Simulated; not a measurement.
# The network of 52SiO₂–24B₂O₃–12Na₂O–12CaO (mol %) glass

A 52SiO₂–24B₂O₃–12Na₂O–12CaO (mol %) glass at 2.71 g/cm³. The cell comes from a melt at 3000 K, run with Guillot and Sator's pair potential (2007) with the boron terms of Wang and co-workers (2018) and cooled to 300 K at 50 K/ps; the structure is a snapshot at 300 K.

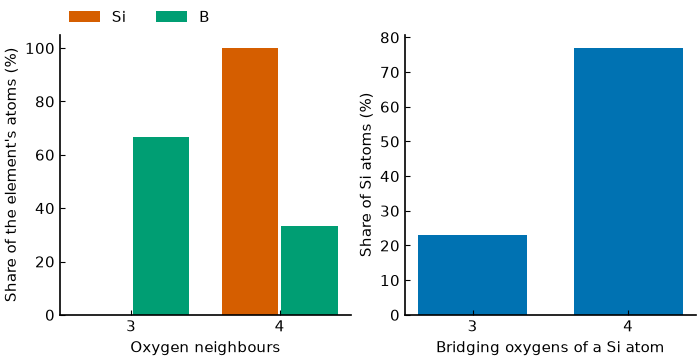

All 13 Si atoms have four oxygen neighbours. Of the 12 B atoms 8 have three oxygen neighbours and 4 have four. Bonds to Na and Ca aren't counted here. An oxygen bridges where it is bound to two or more Si or B atoms: 42 of the 50 oxygens do, 8 hang on one such atom. On average a Si atom has 3.77 bridging oxygens. Neighbouring units (each a Si or B atom with its oxygens) share one corner each, never an edge.

Values given without a source come from calculations.

Run time: 7.2 s on 4 threads of Arm Neoverse V2, shared host (SCF, PBE, Na6Ca3Si13B12O50, 84 atoms, k-mesh 1×1×1, cutoff 420 eV).
